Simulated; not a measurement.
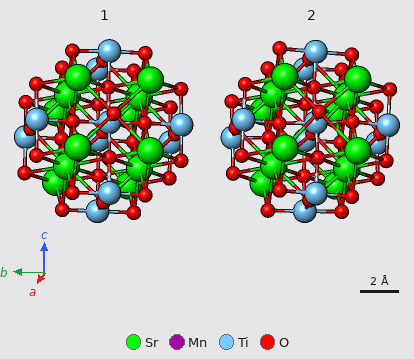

Two geometries of a defect cell of composition Sr8MnTi7O24, drawn at one scale. One is the start of a relaxation, the other its converged end. The picture is a ball-and-stick view of the atoms within 5.0 Å of the atom that moves most (axes of the cell of the calculation), seen from a free direction.

Method: DFT, PBEsol, PAW, plane waves. Settings: plane-wave cutoff 420 eV; k-point mesh 1 × 1 × 1; mesh shifted by (0.25, 0.25, 0.25); collinear spin; atoms relaxed in a fixed cell; force threshold 0.03 eV/Å; at most 80 steps.

Q: Which of the two is the end point?

A: Structure 2 is the relaxed one. The atom that moves furthest is an O atom (0.15 Å along [0 −3 −2]). Largest moves by element: O 0.15 Å, Sr 0.06 Å, Ti 0.05 Å, Mn 0.03 Å. The cell stays as it was. Some distances before and after: O–Sr 2.731 → 2.926 Å, O–Sr 2.747 → 2.935 Å, O–Sr 2.768 → 2.937 Å, O–Sr 2.792 → 2.630 Å. Bond angles that change, for instance: Ti–O–Ti 179.1° → 171.4°, Ti–O–Ti 179.3° → 171.9°, Ti–O–Ti 177.9° → 170.8°. The energy falls by 0.401 eV per cell of the calculation in 4 geometry steps. The largest force component goes from 1.4 to 0.011 eV/Å. Cost: 5.8 s on 1 × NVIDIA GB200 with 8 threads of Arm Neoverse-V2, peak memory 1.7 GiB.

Limits of the set-up: the periodic images lie only 7.8 Å apart, so the values are limited by the cell's size.
